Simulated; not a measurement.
Ligand exchange: Zr(CH3)4 + C4H8O2 → Zr(CH3)3(OH) + C5H10O

Species: Zr(CH3)4, singlet; C4H8O2 (butyric acid) `CCCC(=O)O`, singlet; Zr(CH3)3(OH), singlet; C5H10O (2-pentanone) `CCCC(C)=O`, singlet. The partners trade CH3 for OH: Zr–CH3 and C–OH bonds give way to Zr–OH and C–CH3.

Shapes, held fixed at every level: PBE0-D4/def2-TZVP. Flexible molecules stand in one conformer, not always the lowest. Programs: an electronic-structure code. Electronic energies: no zero-point or thermal term.

| level | kind | ΔE (kJ/mol) | less CCSD(T)/def2-TZVPP |
| --- | --- | --- | --- |
| HF/def2-TZVPP | Hartree–Fock | -144.8 | -3.7 |
| PBE-D4/def2-TZVPP | GGA | -125.4 | +15.7 |
| PBE0-D4/def2-TZVPP | global hybrid | -128.8 | +12.3 |
| wB97M-V/def2-TZVPP | range-separated hybrid | -139.0 | +2.1 |
| B2PLYP/def2-TZVPP | double hybrid | -140.4 | +0.7 |
| MP2/def2-TZVPP | perturbation theory | -144.5 | -3.4 |
| CCSD/def2-TZVPP | coupled cluster or CI | -142.4 | -1.3 |
| CCSD(T)/def2-TZVPP | coupled cluster or CI | -141.1 | 0.0 |

The highest level, CCSD(T)/def2-TZVPP, gives ΔE = -141.1 kJ/mol; the levels span -144.8 to -125.4. The column of differences is taken from that level and isn't an error. No measured value is set beside it here. For atoms past krypton def2 sets carry core potentials with scalar relativity. Outer-core shells of Zr are correlated in most correlated rows, in sets that cover them unevenly.

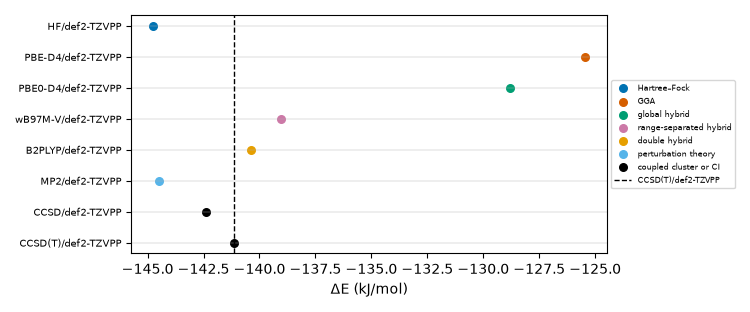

The values of the table, level by level.

Run times: 20 timed runs behind this (inputs of 14 to 17 atoms) took 1.9 to 12 s of wall time each (median 5 s), on one NVIDIA H100 GPU, with 2 threads of AMD EPYC 7R13. Among them: PBE0-D4/def2-TZVPP single point (4 runs), 1.9 to 7 s each; CCSD(T)/def2-TZVPP single point (4 runs), 8.5 to 11 s each. This isn't a like-for-like benchmark. The hosts and some GPUs were shared with other jobs. The program was a development build.
